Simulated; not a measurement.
# The pair CO···H₂: a pair, distance and turn

Aim: map the energy of the pair CO···H₂ over two coordinates, and find its wells, ridges and stiffness.

The runs use an electronic-structure code; RKS wB97X-V/def2-TZVPD.

## 1. Starting geometry

4 atoms, charge 0, spin multiplicity 1.

Atoms are counted from 1 here; the program's logs count them from 0.

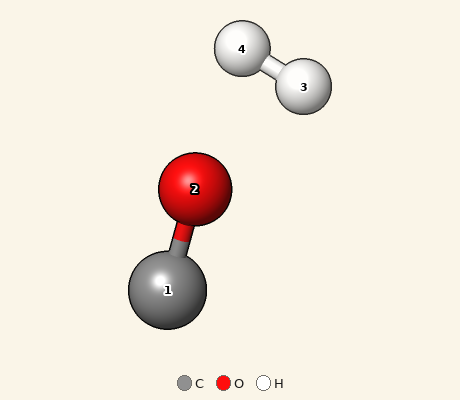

As it starts; carbon grey, oxygen red, hydrogen white; atoms are numbered from 1 in the order of the file.

Geometry (Å):

```xyz
4

C    -0.4981   -0.0171   -1.9130
O     0.5607   -0.0345   -1.4851
H    -0.0948    0.3980    1.6334
H     0.0322   -0.3464    1.7646
```

## 2. Relaxing the molecule

The input, input.yaml:

```yaml
crystal:
  periodic: [false, false, false]
  atoms:
    - { symbol: C, position_ang: [-0.498113, -0.017101, -1.912964] }
    - { symbol: O, position_ang: [0.560681, -0.03445, -1.485143] }
    - { symbol: H, position_ang: [-0.094804, 0.397984, 1.633383] }
    - { symbol: H, position_ang: [0.032236, -0.346432, 1.764624] }
basis:
  gaussian: { orbitals: def2-TZVPD }
hamiltonian:
  xc: { name: wB97X-V }
output:
  forces: true
relax:
  f_tol: 0.003
  max_steps: 120
```

On the command line:

```console
$ dft run input.yaml --threads 1 --pin off --max-ram 2560MiB --backend cpu --events-out ev --progress --plain --runs-dir out
```

Standard output:

```text
Warning: RAYON_NUM_THREADS=1 ignored (pool sized by the plan → 1); use --threads N
The last accepted step is kept in <dir> (removed where the run ends without a failure and the disk answers)
Engine: dft, x86_64-unknown-linux-gnu
Functional definition: wB97X-V
  parameter omega = 0.3/bohr
  parameter cx = 0.167
  parameter cx1 = 0.603
  parameter cx2 = 1.194
  parameter css0 = 0.556
  parameter css1 = -0.257
  parameter cos0 = 1.219
  parameter cos1 = -1.850
  parameter b = 6.0
  parameter c = 0.01
  exchange = spin_sum(e_x_unif_sr(omega)*poly(b97_u_x, 1 - cx, cx1, cx2)) + cx*exact_x_sr(omega) + exact_x_lr(omega)
  correlation = spin_sum(e_c_pw_same_spin*poly(b97_u_same, css0, css1))
      + integral(e_c_pw_opposite_spin*poly(b97_u_opposite, cos0, cos1)) + vv10(b, c)
460 factors; their error is unknown
200 factors; integrals over basis functions are off by at most 6.5e-6 eV
mean field evaluation 1: about -3113.9859 eV, gradient 3.2e1 eV
mean field evaluation 2: about -3112.2426 eV, gradient 4.7e1 eV
mean field evaluation 4: about -3115.6340 eV, gradient 5.8e-1 eV
mean field evaluation 8: about -3115.6401 eV, gradient 2.8e-3 eV
mean field -3115.64010842 eV, -114.4976621277 hartree, gradient 1.3e-5 eV, S^2 0.000000; 0 other end points of the search recorded, 0 dependent functions left out
the calculation of the forces begins
reference -3115.64010651 eV, -114.4976620577 hartree; 8, 8 occupied and 87, 87 virtual orbitals, 460 factors
relax step   1: F+E_penalty+E_count = -3115.64010842 eV  Δ(F+E_penalty+E_count) = +0.000e0 eV  max|allowed force component| = 1.791e0 eV/Å  Δτ_max = 0.0000 Å  (24 SCF iters, accepted)
these checks for a lower state are left out or cut short: starts, cluster_reference, orbital_swaps, neighbouring_geometries, increment
460 factors; their error is unknown
200 factors; integrals over basis functions are off by at most 6.7e-6 eV
mean field evaluation 16: about -3115.6628 eV, gradient 2.8e-1 eV
mean field -3115.66319825 eV, -114.4985106632 hartree, gradient 9.7e-6 eV, S^2 0.000000; 0 other end points of the search recorded, 0 dependent functions left out
the calculation of the forces begins
reference -3115.66319633 eV, -114.4985105929 hartree; 8, 8 occupied and 87, 87 virtual orbitals, 460 factors
relax step   2: F+E_penalty+E_count = -3115.66319825 eV  Δ(F+E_penalty+E_count) = -2.309e-2 eV  max|allowed force component| = 7.469e-1 eV/Å  Δτ_max = 0.1167 Å  (30 SCF iters, accepted)
these checks for a lower state are left out or cut short: starts, cluster_reference, orbital_swaps, neighbouring_geometries, increment
460 factors; their error is unknown
200 factors; integrals over basis functions are off by at most 6.8e-6 eV
mean field -3115.66450370 eV, -114.4985586377 hartree, gradient 1.0e-5 eV, S^2 0.000000; 0 other end points of the search recorded, 0 dependent functions left out
the calculation of the forces begins
reference -3115.66450178 eV, -114.4985585672 hartree; 8, 8 occupied and 87, 87 virtual orbitals, 460 factors
relax step   3: F+E_penalty+E_count = -3115.66450370 eV  Δ(F+E_penalty+E_count) = -1.305e-3 eV  max|allowed force component| = 5.178e-1 eV/Å  Δτ_max = 0.0557 Å  (29 SCF iters, accepted)
[... from here on, the SCF cycles and remarks between the steps are left out ...]
relax step   4: F+E_penalty+E_count = -3115.66527836 eV  Δ(F+E_penalty+E_count) = -7.747e-4 eV  max|allowed force component| = 3.995e-1 eV/Å  Δτ_max = 0.0103 Å  (29 SCF iters, accepted)
relax step   5: F+E_penalty+E_count = -3115.66584921 eV  Δ(F+E_penalty+E_count) = -5.709e-4 eV  max|allowed force component| = 1.757e-1 eV/Å  Δτ_max = 0.0105 Å  (29 SCF iters, accepted)
relax step   6: F+E_penalty+E_count = -3115.66605268 eV  Δ(F+E_penalty+E_count) = -2.035e-4 eV  max|allowed force component| = 5.984e-2 eV/Å  Δτ_max = 0.0099 Å  (28 SCF iters, accepted)
relax step   7: F+E_penalty+E_count = -3115.66617970 eV  Δ(F+E_penalty+E_count) = -1.270e-4 eV  max|allowed force component| = 1.050e-2 eV/Å  Δτ_max = 0.0151 Å  (29 SCF iters, accepted)
relax step   8: F+E_penalty+E_count = -3115.66618041 eV  Δ(F+E_penalty+E_count) = -7.092e-7 eV  max|allowed force component| = 4.974e-2 eV/Å  Δτ_max = 0.0020 Å  (24 SCF iters, accepted)
relax step   9: F+E_penalty+E_count = -3115.65939972 eV  Δ(F+E_penalty+E_count) = +6.781e-3 eV  max|allowed force component| = 1.316e0 eV/Å  Δτ_max = 0.0834 Å  (33 SCF iters, rejected (line search))
relax step  10: F+E_penalty+E_count = -3115.66635664 eV  Δ(F+E_penalty+E_count) = -1.762e-4 eV  max|allowed force component| = 2.440e-3 eV/Å  Δτ_max = 0.0248 Å  (30 SCF iters, accepted)
relax step  11: F+E_penalty+E_count = -3115.65323437 eV  Δ(F+E_penalty+E_count) = +1.312e-2 eV  max|allowed force component| = 1.775e0 eV/Å  Δτ_max = 0.0890 Å  (34 SCF iters, rejected (line search))
relax step  12: F+E_penalty+E_count = -3115.66570503 eV  Δ(F+E_penalty+E_count) = +6.516e-4 eV  max|allowed force component| = 4.612e-1 eV/Å  Δτ_max = 0.0426 Å  (29 SCF iters, rejected (line search))
relax step  13: F+E_penalty+E_count = -3115.66643945 eV  Δ(F+E_penalty+E_count) = -8.281e-5 eV  max|allowed force component| = 1.002e-1 eV/Å  Δτ_max = 0.0209 Å  (29 SCF iters, accepted)
relax step  14: F+E_penalty+E_count = -3115.66641451 eV  Δ(F+E_penalty+E_count) = +2.494e-5 eV  max|allowed force component| = 2.166e-1 eV/Å  Δτ_max = 0.0285 Å  (31 SCF iters, rejected (line search))
relax step  15: F+E_penalty+E_count = -3115.66655820 eV  Δ(F+E_penalty+E_count) = -1.187e-4 eV  max|allowed force component| = 5.116e-3 eV/Å  Δτ_max = 0.0142 Å  (29 SCF iters, accepted)
relax step  16: F+E_penalty+E_count = -3115.66663639 eV  Δ(F+E_penalty+E_count) = -7.819e-5 eV  max|allowed force component| = 1.008e-1 eV/Å  Δτ_max = 0.0244 Å  (30 SCF iters, accepted)
relax step  17: F+E_penalty+E_count = -3115.66668919 eV  Δ(F+E_penalty+E_count) = -5.281e-5 eV  max|allowed force component| = 1.322e-1 eV/Å  Δτ_max = 0.0203 Å  (29 SCF iters, accepted)
relax step  18: F+E_penalty+E_count = -3115.66684936 eV  Δ(F+E_penalty+E_count) = -1.602e-4 eV  max|allowed force component| = 1.733e-3 eV/Å  Δτ_max = 0.0169 Å  (29 SCF iters, accepted)
relax step  19: F+E_penalty+E_count = -3115.66681223 eV  Δ(F+E_penalty+E_count) = +3.713e-5 eV  max|allowed force component| = 1.148e-1 eV/Å  Δτ_max = 0.0354 Å  (30 SCF iters, rejected (line search))
relax step  20: F+E_penalty+E_count = -3115.66693824 eV  Δ(F+E_penalty+E_count) = -8.887e-5 eV  max|allowed force component| = 2.616e-2 eV/Å  Δτ_max = 0.0173 Å  (28 SCF iters, accepted)
relax step  21: F+E_penalty+E_count = -3115.66653643 eV  Δ(F+E_penalty+E_count) = +4.018e-4 eV  max|allowed force component| = 1.961e-1 eV/Å  Δτ_max = 0.0412 Å  (29 SCF iters, rejected (line search))
relax step  22: F+E_penalty+E_count = -3115.66699801 eV  Δ(F+E_penalty+E_count) = -5.978e-5 eV  max|allowed force component| = 1.050e-1 eV/Å  Δτ_max = 0.0174 Å  (29 SCF iters, accepted)
relax step  23: F+E_penalty+E_count = -3115.66713414 eV  Δ(F+E_penalty+E_count) = -1.361e-4 eV  max|allowed force component| = 4.940e-2 eV/Å  Δτ_max = 0.0208 Å  (29 SCF iters, accepted)
relax step  24: F+E_penalty+E_count = -3115.66716451 eV  Δ(F+E_penalty+E_count) = -3.036e-5 eV  max|allowed force component| = 8.479e-2 eV/Å  Δτ_max = 0.0183 Å  (29 SCF iters, accepted)
relax step  25: F+E_penalty+E_count = -3115.66733347 eV  Δ(F+E_penalty+E_count) = -1.690e-4 eV  max|allowed force component| = 4.298e-2 eV/Å  Δτ_max = 0.0097 Å  (29 SCF iters, accepted)
relax step  26: F+E_penalty+E_count = -3115.66749136 eV  Δ(F+E_penalty+E_count) = -1.579e-4 eV  max|allowed force component| = 5.088e-2 eV/Å  Δτ_max = 0.0209 Å  (29 SCF iters, accepted)
relax step  27: F+E_penalty+E_count = -3115.66580119 eV  Δ(F+E_penalty+E_count) = +1.690e-3 eV  max|allowed force component| = 3.818e-1 eV/Å  Δτ_max = 0.0588 Å  (28 SCF iters, rejected (line search))
relax step  28: F+E_penalty+E_count = -3115.66751470 eV  Δ(F+E_penalty+E_count) = -2.334e-5 eV  max|allowed force component| = 4.374e-2 eV/Å  Δτ_max = 0.0028 Å  (30 SCF iters, accepted)
relax step  29: F+E_penalty+E_count = -3115.66765890 eV  Δ(F+E_penalty+E_count) = -1.442e-4 eV  max|allowed force component| = 7.038e-2 eV/Å  Δτ_max = 0.0301 Å  (29 SCF iters, accepted)
relax step  30: F+E_penalty+E_count = -3115.66780091 eV  Δ(F+E_penalty+E_count) = -1.420e-4 eV  max|allowed force component| = 7.235e-2 eV/Å  Δτ_max = 0.0174 Å  (29 SCF iters, accepted)
relax step  31: F+E_penalty+E_count = -3115.66795756 eV  Δ(F+E_penalty+E_count) = -1.567e-4 eV  max|allowed force component| = 4.850e-2 eV/Å  Δτ_max = 0.0145 Å  (29 SCF iters, accepted)
relax step  32: F+E_penalty+E_count = -3115.66806939 eV  Δ(F+E_penalty+E_count) = -1.118e-4 eV  max|allowed force component| = 5.705e-2 eV/Å  Δτ_max = 0.0245 Å  (29 SCF iters, accepted)
relax step  33: F+E_penalty+E_count = -3115.66818757 eV  Δ(F+E_penalty+E_count) = -1.182e-4 eV  max|allowed force component| = 5.284e-2 eV/Å  Δτ_max = 0.0177 Å  (29 SCF iters, accepted)
relax step  34: F+E_penalty+E_count = -3115.66829511 eV  Δ(F+E_penalty+E_count) = -1.075e-4 eV  max|allowed force component| = 3.314e-2 eV/Å  Δτ_max = 0.0148 Å  (29 SCF iters, accepted)
relax step  35: F+E_penalty+E_count = -3115.66838075 eV  Δ(F+E_penalty+E_count) = -8.564e-5 eV  max|allowed force component| = 2.760e-2 eV/Å  Δτ_max = 0.0162 Å  (29 SCF iters, accepted)
relax step  36: F+E_penalty+E_count = -3115.66843419 eV  Δ(F+E_penalty+E_count) = -5.343e-5 eV  max|allowed force component| = 4.090e-2 eV/Å  Δτ_max = 0.0206 Å  (29 SCF iters, accepted)
relax step  37: F+E_penalty+E_count = -3115.66848517 eV  Δ(F+E_penalty+E_count) = -5.098e-5 eV  max|allowed force component| = 2.371e-2 eV/Å  Δτ_max = 0.0078 Å  (29 SCF iters, accepted)
relax step  38: F+E_penalty+E_count = -3115.66852103 eV  Δ(F+E_penalty+E_count) = -3.586e-5 eV  max|allowed force component| = 2.323e-2 eV/Å  Δτ_max = 0.0104 Å  (29 SCF iters, accepted)
relax step  39: F+E_penalty+E_count = -3115.66854054 eV  Δ(F+E_penalty+E_count) = -1.951e-5 eV  max|allowed force component| = 2.883e-2 eV/Å  Δτ_max = 0.0142 Å  (29 SCF iters, accepted)
relax step  40: F+E_penalty+E_count = -3115.66855645 eV  Δ(F+E_penalty+E_count) = -1.591e-5 eV  max|allowed force component| = 1.996e-2 eV/Å  Δτ_max = 0.0051 Å  (30 SCF iters, accepted)
relax step  41: F+E_penalty+E_count = -3115.66856645 eV  Δ(F+E_penalty+E_count) = -1.000e-5 eV  max|allowed force component| = 5.143e-3 eV/Å  Δτ_max = 0.0074 Å  (29 SCF iters, accepted)
relax step  42: F+E_penalty+E_count = -3115.66857153 eV  Δ(F+E_penalty+E_count) = -5.071e-6 eV  max|allowed force component| = 5.584e-3 eV/Å  Δτ_max = 0.0079 Å  (29 SCF iters, accepted)
relax step  43: F+E_penalty+E_count = -3115.66857346 eV  Δ(F+E_penalty+E_count) = -1.938e-6 eV  max|allowed force component| = 5.712e-3 eV/Å  Δτ_max = 0.0048 Å  (29 SCF iters, accepted)
relax step  44: F+E_penalty+E_count = -3115.66857453 eV  Δ(F+E_penalty+E_count) = -1.066e-6 eV  max|allowed force component| = 2.238e-3 eV/Å  Δτ_max = 0.0034 Å  (29 SCF iters, accepted)
these checks for a lower state are left out or cut short: starts, cluster_reference, orbital_swaps, neighbouring_geometries, increment
460 factors; their error is unknown
200 factors; integrals over basis functions are off by at most 7.8e-6 eV
mean field evaluation 320: about -3115.6686 eV, gradient 1.5e-3 eV
mean field -3115.66857521 eV, -114.4987082629 hartree, gradient 1.8e-5 eV, S^2 0.000000; 0 other end points of the search recorded, 0 dependent functions left out
the calculation of the forces begins
reference -3115.66857329 eV, -114.4987081923 hartree; 8, 8 occupied and 87, 87 virtual orbitals, 460 factors
relax step  45: F+E_penalty+E_count = -3115.66857521 eV  Δ(F+E_penalty+E_count) = -6.794e-7 eV  max|allowed force component| = 2.866e-3 eV/Å  Δτ_max = 0.0040 Å  (30 SCF iters, accepted)
460 factors; their error is unknown
200 factors; integrals over basis functions are off by at most 7.8e-6 eV
mean field -3115.66857521 eV, -114.4987082629 hartree, gradient 3.0e-5 eV, S^2 0.000000; 1 other end points of the search recorded, 0 dependent functions left out
the calculation of the forces begins
reference -3115.66857329 eV, -114.4987081923 hartree; 8, 8 occupied and 87, 87 virtual orbitals, 460 factors
Total energy: -3115.66857329 eV, -114.4987081923 hartree
Atom 0 at    -0.419287     0.207674    -1.658970 Å, force     0.002862    -0.001421    -0.000484 eV/Å
Atom 1 at     0.582563    -0.274355    -1.837482 Å, force    -0.002866     0.001420     0.000472 eV/Å
Atom 2 at    -0.416551     0.190764     1.706725 Å, force    -0.000171     0.000145    -0.000090 eV/Å
Atom 3 at     0.253276    -0.124082     1.789627 Å, force     0.000176    -0.000144     0.000102 eV/Å
Dipole moment:     0.016098    -0.007755     0.002106 e Å
```

Run time: 3.3 min. Hardware: 1 thread of AMD EPYC 7R43 (Zen 3), shared host; peak memory 0.16 GiB.

Step by step: (not every step is listed) (the energy doesn't fall at every step)

| step | energy from step 1 (eV) | largest force component (eV/Å) |
| --- | --- | --- |
| 1 | 0.0000 | 1.7909 |
| 2 | -0.0231 | 0.7469 |
| 3 | -0.0244 | 0.5178 |
| 4 | -0.0252 | 0.3995 |
| 5 | -0.0257 | 0.1757 |
| 6 | -0.0259 | 0.0598 |
| 7 | -0.0261 | 0.0105 |
| 8 | -0.0261 | 0.0497 |
| 9 | -0.0193 | 1.3158 |
| 12 | -0.0256 | 0.4612 |
| 15 | -0.0264 | 0.0051 |
| 18 | -0.0267 | 0.0017 |
| 21 | -0.0264 | 0.1961 |
| 24 | -0.0271 | 0.0848 |
| 27 | -0.0257 | 0.3818 |
| 30 | -0.0277 | 0.0723 |
| 33 | -0.0281 | 0.0528 |
| 36 | -0.0283 | 0.0409 |
| 39 | -0.0284 | 0.0288 |
| 40 | -0.0284 | 0.0200 |
| 41 | -0.0285 | 0.0051 |
| 42 | -0.0285 | 0.0056 |
| 43 | -0.0285 | 0.0057 |
| 44 | -0.0285 | 0.0022 |
| 45 | -0.0285 | 0.0029 |

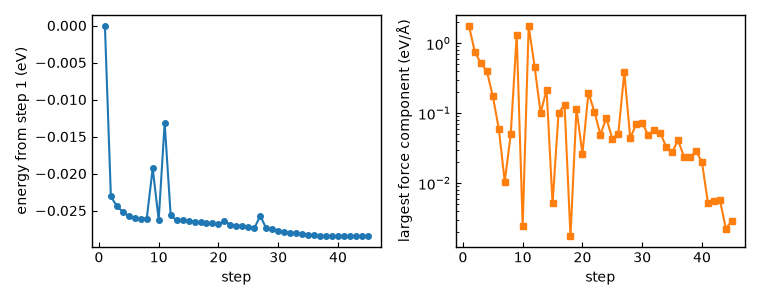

Energy and largest force along the relaxation.

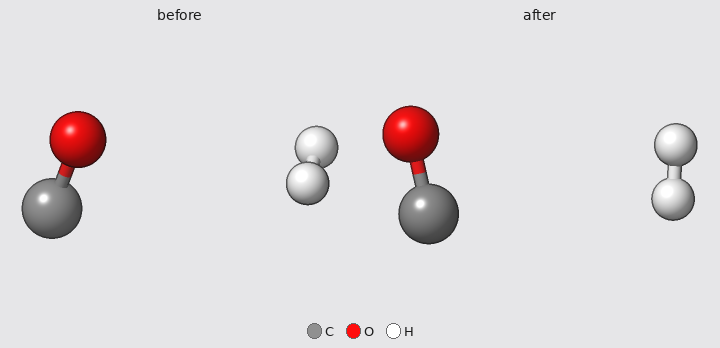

Before and after, at one scale.

Close pairs (by a distance rule), those that changed most:

```csv
bond,before (Å),after (Å),change (Å)
H3–H4,0.766,0.745,-0.022
C1–O2,1.142,1.126,-0.016
```

(Continued in part 2 of 2.)
